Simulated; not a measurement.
## SiNH$_{5}$O: nudged elastic band

The run: nudged elastic band of SiNH$_{5}$O. Method and program: RKS B3LYP-D4/def2-TZVP.

One setting was made poor on purpose. It belongs to a series of runs on one base structure; here: band between the two ends. Figures and captions count atoms from 1; the log counts them from 0 in places.

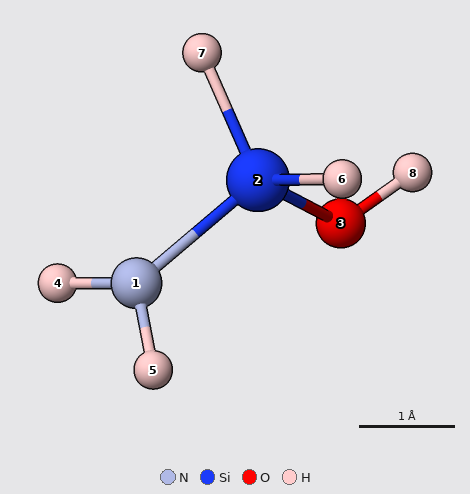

The structure as given in the input (ball-and-stick view, seen at a tilt; atoms are numbered from 1 in the order of the input).

Summary

```tsv
quantity	value
outcome	converged
highest image above the start	0.000 eV
highest image above the end	0.027 eV
hardware	2 threads of Arm Neoverse V1, 24 GiB of memory available, shared host
wall time	53 s (CPU time 1.7 min)
peak memory	0.21 GiB
```

Remarks

A deliberately poor setting: few images. Whether the highest image is a saddle point, and of what order, was not checked.

Input file
```yaml
crystal:
  periodic: [false, false, false]
  atoms:
    - { symbol: "N", position_ang: [-0.862563, 0.692192, -0.762347] }
    - { symbol: Si, position_ang: [0.453213, 0.091165, 0.141009] }
    - { symbol: O, position_ang: [0.128924, -1.409419, 0.76348] }
    - { symbol: H, position_ang: [-1.068667, 0.332959, -1.680926] }
    - { symbol: H, position_ang: [-1.695871, 1.028172, -0.306208] }
    - { symbol: H, position_ang: [0.71438, 1.037871, 1.251235] }
    - { symbol: H, position_ang: [1.623691, 0.007761, -0.764435] }
    - { symbol: H, position_ang: [0.799093, -1.837902, 1.302392] }
basis:
  gaussian: { orbitals: def2-TZVP }
hamiltonian:
  xc: b3lyp
  dispersion: d4
neb:
  order_check: false
  images: 3
  f_tol: 0.05
  max_iterations: 60
  climbing: false
  final_atoms:
    - { symbol: "N", position_ang: [-0.87241945, 0.53759543, -0.68152632] }
    - { symbol: Si, position_ang: [0.58517955, 0.11235167, 0.10325793] }
    - { symbol: O, position_ang: [0.69087644, -1.44661188, 0.64541768] }
    - { symbol: H, position_ang: [-1.16332511, 0.1638119, -1.56936946] }
    - { symbol: H, position_ang: [-1.60198269, 1.05990792, -0.22729376] }
    - { symbol: H, position_ang: [0.69949213, 1.06640889, 1.23157284] }
    - { symbol: H, position_ang: [1.7201411, 0.20229298, -0.83389026] }
    - { symbol: H, position_ang: [0.03423803, -1.75295791, 1.27603135] }
  initial_path:
    images:
      - { positions_ang: [[-0.862563, 0.692192, -0.762347], [0.453213, 0.091165, 0.141009], [0.128924, -1.409419, 0.76348], [-1.068667, 0.332959, -1.680926], [-1.695871, 1.028172, -0.306208], [0.71438, 1.037871, 1.251235], [1.623691, 0.007761, -0.764435], [0.799093, -1.837902, 1.302392]] }
      - { positions_ang: [[-0.82067496, 0.70234125, -0.73105184], [0.51053695, 0.13654537, 0.08864757], [0.13238625, -1.3869828, 0.58799039], [-1.01996715, 0.24007149, -1.58237029], [-1.64564308, 0.82695534, -0.18629646], [0.77110472, 1.00539185, 1.2579844], [1.66463777, 0.09962429, -0.84742798], [0.49981951, -1.68114779, 1.35672422]] }
      - { positions_ang: [[-0.77878692, 0.7124905, -0.69975668], [0.56786091, 0.18192574, 0.03628614], [0.1358485, -1.3645466, 0.41250077], [-0.97126731, 0.14718399, -1.48381458], [-1.59541516, 0.62573868, -0.06638493], [0.82782943, 0.9729127, 1.2647338], [1.70558453, 0.19148758, -0.93042095], [0.20054601, -1.52439358, 1.41105643]] }
      - { positions_ang: [[-0.82560318, 0.62504296, -0.6906415], [0.57652023, 0.1471387, 0.06977204], [0.41336247, -1.40557924, 0.52895923], [-1.06729621, 0.15549794, -1.52659202], [-1.59869893, 0.8428233, -0.14683935], [0.76366078, 1.01966079, 1.24815332], [1.71286282, 0.19689028, -0.88215561], [0.11739202, -1.63867575, 1.34354389]] }
      - { positions_ang: [[-0.87241945, 0.53759543, -0.68152632], [0.58517955, 0.11235167, 0.10325793], [0.69087644, -1.44661188, 0.64541768], [-1.16332511, 0.1638119, -1.56936946], [-1.60198269, 1.05990792, -0.22729376], [0.69949213, 1.06640889, 1.23157284], [1.7201411, 0.20229298, -0.83389026], [0.03423803, -1.75295791, 1.27603135]] }
```

Launched with:
```bash
dft run input.yaml --threads 2 --pin off --max-ram 3072MiB --backend cpu --events-out ev --progress --plain --runs-dir out
```

Log
```
Engine: dft, aarch64-unknown-linux-gnu
Functional definition: B3LYP
  parameter a0 = 0.2
  parameter ax = 0.72
  parameter ac = 0.81
  exchange = (1 - a0 - ax)*slater_x + ax*b88_x + a0*exact_x
  correlation = (1 - ac)*vwn_rpa_c + ac*lyp_c
787 factors; their error is unknown
mean field evaluation 1: about -11489.5379 eV, gradient 8.2e1 eV
mean field evaluation 2: about -11467.0966 eV, gradient 1.3e2 eV
mean field evaluation 4: about -11500.6681 eV, gradient 6.7e0 eV
mean field evaluation 8: about -11500.7478 eV, gradient 4.3e-2 eV
mean field evaluation 16: about -11500.7764 eV, gradient 4.8e-5 eV
mean field -11500.77641197 eV, -422.6457376338 hartree, gradient 4.8e-5 eV, S^2 0.000000; 0 other end points of the search recorded, 0 dependent functions left out
the calculation of the forces begins
reference -11500.77664156 eV, -422.6457460710 hartree; 17, 17 occupied and 112, 112 virtual orbitals, 787 factors
787 factors; their error is unknown
mean field evaluation 32: about -11500.8034 eV, gradient 4.0e-5 eV
mean field -11500.80343776 eV, -422.6467308131 hartree, gradient 4.0e-5 eV, S^2 0.000000; 0 other end points of the search recorded, 0 dependent functions left out
[... from here on the field's lines of each further geometry are left out, up to the last ...]
NEB iter   1: max|band force component| = 3.619e0 eV/Å  barrier→ = 0.5956 eV  barrier← = 0.6223 eV  Δτ_max = 0.1412 Å  (126 SCF iters)
NEB iter   2: max|band force component| = 1.233e0 eV/Å  barrier→ = 0.1687 eV  barrier← = 0.1954 eV  Δτ_max = 0.1237 Å  (89 SCF iters)
NEB iter   3: max|band force component| = 4.749e-1 eV/Å  barrier→ = 0.0432 eV  barrier← = 0.0699 eV  Δτ_max = 0.0828 Å  (89 SCF iters)
NEB iter   4: max|band force component| = 2.210e-1 eV/Å  barrier→ = 0.0119 eV  barrier← = 0.0385 eV  Δτ_max = 0.0659 Å  (88 SCF iters)
NEB iter   5: max|band force component| = 1.789e-1 eV/Å  barrier→ = 0.0032 eV  barrier← = 0.0298 eV  Δτ_max = 0.0434 Å  (88 SCF iters)
NEB iter   6: max|band force component| = 1.259e-1 eV/Å  barrier→ = 0.0008 eV  barrier← = 0.0275 eV  Δτ_max = 0.0199 Å  (90 SCF iters)
NEB iter   7: max|band force component| = 7.355e-2 eV/Å  barrier→ = 0.0003 eV  barrier← = 0.0269 eV  Δτ_max = 0.0068 Å  (90 SCF iters)
the calculation of the forces begins
reference -11500.79616314 eV, -422.6464634756 hartree; 17, 17 occupied and 112, 112 virtual orbitals, 787 factors
787 factors; their error is unknown
mean field -11500.77647679 eV, -422.6457400159 hartree, gradient 6.1e-5 eV, S^2 0.000000; 1 other end points of the search recorded, 0 dependent functions left out
the calculation of the forces begins
reference -11500.77670616 eV, -422.6457484450 hartree; 17, 17 occupied and 112, 112 virtual orbitals, 787 factors
NEB iter   8: max|band force component| = 2.249e-2 eV/Å  barrier→ = 0.0000 eV  barrier← = 0.0267 eV  Δτ_max = 0.0000 Å  (174 SCF iters)
```

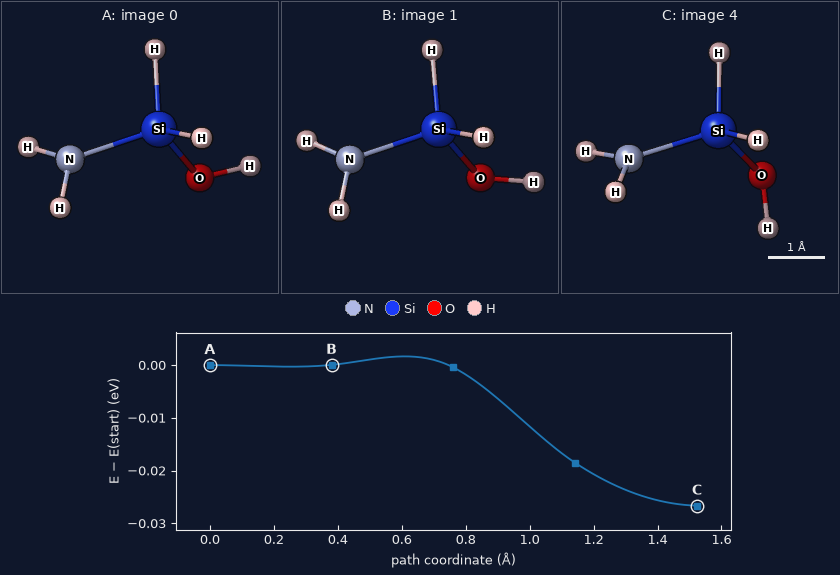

Images of the last band (counted from 0; ball-and-stick, seen at a tilt) above the energy along the path; the line is a cubic interpolation that uses the forces. The highest image is number 1, 0.000 eV above the start and 0.027 eV above the end; the end lies 0.027 eV below the start. The path is 1.52 Å long. The band converged in 8 iterations.

```
Total energy: -11500.96176761 eV, -422.6525493279 hartree
Atom 0 at    -0.871899     0.684227    -0.743012 Å, force    -0.008206     0.011690    -0.007182 eV/Å
Atom 1 at     0.472973     0.070009     0.106036 Å, force     0.009062     0.000232     0.001724 eV/Å
Atom 2 at     0.201813    -1.453355     0.696796 Å, force    -0.011696    -0.005758     0.002550 eV/Å
Atom 3 at    -1.010535     0.471757    -1.717534 Å, force     0.003286    -0.002274    -0.001760 eV/Å
Atom 4 at    -1.744261     0.890215    -0.283117 Å, force    -0.003563    -0.004853     0.003629 eV/Å
Atom 5 at     0.775331     0.954920     1.257705 Å, force     0.002658    -0.000446    -0.002370 eV/Å
Atom 6 at     1.594383     0.049670    -0.860142 Å, force     0.002168     0.002249     0.001749 eV/Å
Atom 7 at     0.674395    -1.724644     1.487467 Å, force     0.006292    -0.000840     0.001660 eV/Å
Dipole moment:    -0.080443     0.008858     0.093154 e Å
this run last wrote the band of iteration 8 to [file]
```

The last band as extended XYZ (Å, eV, eV/Å)
```
8
Properties=species:S:1:pos:R:3:forces:R:3 image=0 energy=-11500.96158
N    -0.8626    0.6922   -0.7623    0.0000  -0.0002  -0.0005
Si    0.4532    0.0912    0.1410   -0.0005   0.0016  -0.0009
O     0.1289   -1.4094    0.7635   -0.0018   0.0010  -0.0011
H    -1.0687    0.3330   -1.6809    0.0000   0.0004   0.0012
H    -1.6959    1.0282   -0.3062    0.0010  -0.0009  -0.0004
H     0.7144    1.0379    1.2512    0.0003  -0.0007  -0.0007
H     1.6237    0.0078   -0.7644   -0.0008   0.0004   0.0008
H     0.7991   -1.8379    1.3024    0.0017  -0.0017   0.0017
8
Properties=species:S:1:pos:R:3:forces:R:3 image=1 energy=-11500.96154
N    -0.8719    0.6842   -0.7430   -0.0082   0.0117  -0.0072
Si    0.4730    0.0700    0.1060    0.0091   0.0002   0.0017
O     0.2018   -1.4534    0.6968   -0.0117  -0.0058   0.0026
H    -1.0105    0.4718   -1.7175    0.0033  -0.0023  -0.0018
H    -1.7443    0.8902   -0.2831   -0.0036  -0.0049   0.0036
H     0.7753    0.9549    1.2577    0.0027  -0.0004  -0.0024
H     1.5944    0.0497   -0.8601    0.0022   0.0022   0.0017
H     0.6744   -1.7246    1.4875    0.0063  -0.0008   0.0017
8
Properties=species:S:1:pos:R:3:forces:R:3 image=2 energy=-11500.96202
N    -0.8684    0.6663   -0.7254   -0.0182   0.0128   0.0034
Si    0.5143    0.0656    0.0789    0.0061   0.0038  -0.0109
O     0.4211   -1.4975    0.6166    0.0211  -0.0267   0.0071
H    -1.0434    0.4458   -1.6927   -0.0015  -0.0042   0.0043
H    -1.7227    0.8855   -0.2381    0.0061  -0.0042  -0.0013
H     0.7644    0.9314    1.2571    0.0060  -0.0060  -0.0040
H     1.6058    0.1061   -0.9140    0.0056   0.0106   0.0009
H     0.4211   -1.6605    1.5618   -0.0252   0.0140   0.0005
8
Properties=species:S:1:pos:R:3:forces:R:3 image=3 energy=-11500.98011
N    -0.8643    0.6186   -0.7076   -0.0004  -0.0028   0.0042
Si    0.5566    0.0876    0.0831    0.0054   0.0008   0.0012
O     0.6038   -1.4785    0.6180    0.0202   0.0054  -0.0008
H    -1.0958    0.3267   -1.6435   -0.0078  -0.0153   0.0052
H    -1.6764    0.9393   -0.2063    0.0044   0.0082   0.0033
H     0.7348    0.9901    1.2454    0.0002   0.0066  -0.0025
H     1.6570    0.1515   -0.8954    0.0044   0.0027   0.0011
H     0.1764   -1.6925    1.4505   -0.0264  -0.0056  -0.0118
8
Properties=species:S:1:pos:R:3:forces:R:3 image=4 energy=-11500.98823
N    -0.8724    0.5376   -0.6815   -0.0104   0.0099   0.0027
Si    0.5852    0.1124    0.1033    0.0029   0.0004  -0.0016
O     0.6909   -1.4466    0.6454    0.0054  -0.0053  -0.0060
H    -1.1633    0.1638   -1.5694    0.0007  -0.0065  -0.0038
H    -1.6020    1.0599   -0.2273    0.0033  -0.0014   0.0015
H     0.6995    1.0664    1.2316   -0.0034   0.0061   0.0067
H     1.7201    0.2023   -0.8339    0.0036  -0.0062  -0.0001
H     0.0342   -1.7530    1.2760   -0.0022   0.0030   0.0007
```
